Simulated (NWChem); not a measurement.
**TiO₂: single-point calculation**

System: TiO₂, SMILES [O]=[Ti]=[O].
Method: M06-2X/aug-cc-pVDZ, RKS (NWChem 7.3.0).

The run did not end well. The geometry comes from this level: PBE0-D4/def2-TZVP.

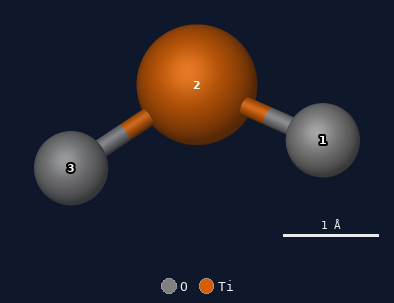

Fig. 1: The structure (ball-and-stick view, seen at an oblique angle; atoms are numbered from 1 in the order of the input). Sticks mark near contacts. Bond lengths as drawn: O–Ti 1.63 Å.

**Input file**
```
start struct
memory 2200 mb

geometry units angstrom noautosym nocenter noautoz
   O     0.921000    0.928800    0.444600
   Ti    0.135000   -0.492000    0.331600
   O    -1.056100   -0.436800   -0.776200
end

basis spherical bse
   * library aug-cc-pVDZ
end

dft
   xc m06-2x
   grid fine
   convergence energy 1e-08
   maxiter 100
   mulliken
   noprint "final vectors analysis"
end

task dft energy
```

Machine: 1 thread of Intel Xeon (Granite Rapids), 16 GiB of memory available, shared host.

Launched with:
```bash
nwchem struct.nw > struct.out
```

**What the program printed**
```
Northwest Computational Chemistry Package (NWChem) 7.3.0
             --------------------------------------------------------

           Job information
           ---------------

    nwchem branch   = 7.3.0
    use scalapack   = T
    input           = struct.nw
    prefix          = struct.
    data base       = ./struct.db
    status          = startup
    nproc           =        1

           Memory information
           ------------------

    heap     =     72089596 doubles =      550.0 Mbytes
    stack    =     72089601 doubles =      550.0 Mbytes
    global   =    144179200 doubles =     1100.0 Mbytes (distinct from heap & stack)
    total    =    288358397 doubles =     2200.0 Mbytes
    verify   = yes
    hardfail = no

           Directory information
           ---------------------

  0 permanent = .
  0 scratch   = .

                                NWChem Input Module
                                -------------------

 Scaling coordinates for geometry "geometry" by  1.889725989
 (inverse scale =  0.529177249)

                             Geometry "geometry" -> ""
                             -------------------------

 Output coordinates in angstroms (scale by  1.889725989 to convert to a.u.)

  No.       Tag          Charge          X              Y              Z
 ---- ---------------- ---------- -------------- -------------- --------------
    1 O                    8.0000     0.92100000     0.92880000     0.44460000
    2 Ti                  22.0000     0.13500000    -0.49200000     0.33160000
    3 O                    8.0000    -1.05610000    -0.43680000    -0.77620000

      Atomic Mass
      -----------

      O                 15.994910
      Ti                45.948000

 Effective nuclear repulsion energy (a.u.)     127.0099282098

            Nuclear Dipole moment (a.u.)
            ----------------------------
        X                 Y               Z
 ---------------- ---------------- ----------------
     3.5700703376   -13.0164326093     8.7728639294

            XYZ format geometry
            -------------------
     3
 geometry
 O                     0.92100000     0.92880000     0.44460000
 Ti                    0.13500000    -0.49200000     0.33160000
 O                    -1.05610000    -0.43680000    -0.77620000

 ==============================================================================
                                internuclear distances
 ------------------------------------------------------------------------------
       center one      |      center two      | atomic units |  angstroms
 ------------------------------------------------------------------------------
    2 Ti               |   1 O                |     3.07581  |     1.62765
    3 O                |   2 Ti               |     3.07566  |     1.62757
 ------------------------------------------------------------------------------
                         number of included internuclear distances:          2
 ==============================================================================

 ==============================================================================
                                 internuclear angles
 ------------------------------------------------------------------------------
        center 1       |       center 2       |       center 3       |  degrees
 ------------------------------------------------------------------------------
    1 O                |   2 Ti               |   3 O                |   111.78
 ------------------------------------------------------------------------------
                            number of included internuclear angles:          1
 ==============================================================================

 Summary of "ao basis" -> "" (spherical)
 ------------------------------------------------------------------------------
       Tag                 Description            Shells   Functions and Types
 ---------------- ------------------------------  ------  ---------------------
 *                        aug-cc-pVDZ                 on all atoms

                                 NWChem DFT Module
                                 -----------------

                      Basis "ao basis" -> "ao basis" (spherical)
                      -----
  [basis functions not shown]

 Summary of "ao basis" -> "ao basis" (spherical)
 ------------------------------------------------------------------------------
       Tag                 Description            Shells   Functions and Types
 ---------------- ------------------------------  ------  ---------------------
 O                        aug-cc-pVDZ                9       23   4s3p2d
 Ti                       aug-cc-pVDZ               19       59   7s6p4d2f

 Summary of "ao basis" -> "ao basis" (spherical)
 ------------------------------------------------------------------------------
       Tag                 Description            Shells   Functions and Types
 ---------------- ------------------------------  ------  ---------------------
 O                        aug-cc-pVDZ                9       23   4s3p2d
 Ti                       aug-cc-pVDZ               19       59   7s6p4d2f

  Caching 1-el integrals
  itol2e modified to match energy
  convergence criterion.
  tol_rho modified to match energy
  convergence criterion.

            General Information
            -------------------
          SCF calculation type: DFT
          Wavefunction type:  closed shell.
          No. of atoms     :     3
          No. of electrons :    38
           Alpha electrons :    19
            Beta electrons :    19
          Charge           :     0
          Spin multiplicity:     1
          Use of symmetry is: off; symmetry adaption is: off
          Maximum number of iterations: 100
          AO basis - number of functions:   105
                     number of shells:    37
          Convergence on energy requested:  1.00D-08
          Convergence on density requested:  1.00D-05
          Convergence on gradient requested:  5.00D-04

              XC Information
              --------------
                       M06-2X Method XC Functional
                     Hartree-Fock (Exact) Exchange  0.540
                        M06-2X Exchange Functional  1.000
                      M06-2X Correlation Potential  1.000

             Grid Information
             ----------------
          Grid used for XC integration:  fine
          Radial quadrature: Mura-Knowles
          Angular quadrature: Lebedev.
          Tag              B.-S. Rad. Rad. Pts. Rad. Cut. Ang. Pts.
          ---              ---------- --------- --------- ---------
          O                   0.60       70          12.0       590
          Ti                  1.40      140          16.0       974
          Grid pruning is: on
          Number of quadrature shells:   280
          Spatial weights used:  Erf1

          Convergence Information
          -----------------------
          Convergence aids based upon iterative change in
          total energy or number of iterations.
          Levelshifting, if invoked, occurs when the
          HOMO/LUMO gap drops below (HL_TOL):  1.00D-02
          DIIS, if invoked, will attempt to extrapolate
          using up to (NFOCK): 10 stored Fock matrices.

                    Damping( 0%)  Levelshifting(0.5)       DIIS
                  --------------- ------------------- ---------------
          dE  on:    start            ASAP                start
          dE off:    2 iters        100 iters           100 iters

      Screening Tolerance Information
      -------------------------------
          Density screening/tol_rho:  1.00D-11
          AO Gaussian exp screening on grid/accAOfunc:  18
          CD Gaussian exp screening on grid/accCDfunc:  20
          XC Gaussian exp screening on grid/accXCfunc:  20
          Schwarz screening/accCoul:  1.00D-09

      Superposition of Atomic Density Guess
      -------------------------------------

 Sum of atomic energies:        -997.91456035

      Non-variational initial energy
      ------------------------------

 Total energy =    -997.587722
 1-e energy   =   -1620.787609
 2-e energy   =     496.189958
 HOMO         =      -0.470643
 LUMO         =      -0.138197

   Time after variat. SCF:     25.4

     ---------------------------------------------
      Total Density - Mulliken Population Analysis
     ---------------------------------------------

    Atom       Charge   Shell Charges
 -----------   ------   -------------------------------------------------------
    1 O    8     9.50   2.00  0.92  1.00  0.07  3.36  2.05  0.09  0.01  0.01
    2 Ti  22    18.99   2.00  2.00  2.02  0.02  0.15 -0.01  0.00  6.00  5.99 -0.24  0.25 -0.00  0.00  0.79 -0.01 -0.02  0.00  0.09 -0.03
    3 O    8     9.50   2.00  0.92  1.00  0.07  3.36  2.05  0.09  0.01  0.01
   Time prior to 1st pass:     25.4

 Grid_pts file          = ./struct.gridpts.0
 Record size in doubles =  12289        No. of grid_pts per rec  =   3070
 Max. records in memory =     99        Max. recs in file   = *********

           Memory utilization after 1st SCF pass:
           Heap Space remaining (MW):       37.31            37310116
          Stack Space remaining (MW):       72.09            72088932

   convergence    iter        energy       DeltaE   RMS-Dens  Diis-err    time
 ---------------- ----- ----------------- --------- --------- ---------  ------
 d= 0,ls=0.0,diis     1   -999.1146787034 -1.13D+03  3.50D-01  5.57D+00    52.1
 d= 0,ls=0.0,diis     2   -980.9075393488  1.82D+01  2.93D-01  1.65D+02    78.9
 d= 0,ls=0.0,diis     3   -999.5158978309 -1.86D+01  2.78D-02  4.21D+00   105.6
 d= 0,ls=0.0,diis     4   -999.7686471157 -2.53D-01  2.55D-02  1.13D+00   132.2
 d= 0,ls=0.0,diis     5   -999.8323353837 -6.37D-02  4.26D-03  3.91D-01   158.8
  Resetting Diis
 d= 0,ls=0.0,diis     6   -999.8674142424 -3.51D-02  1.36D-03  5.37D-04   185.4
 d= 0,ls=0.0,diis     7   -999.8668375564  5.77D-04  1.52D-03  1.27D-04   212.1
 d= 0,ls=0.0,diis     8   -999.8668692041 -3.16D-05  8.10D-04  1.77D-04   238.8
```

**Outcome**

| quantity | value |
| --- | --- |
| outcome | stopped at the time limit |
| basis functions | 105 |
| wall time | 4.2 min |
| peak memory | 0.16 GiB |

**What went wrong**

The run was cut off by its time limit, so the output is incomplete.
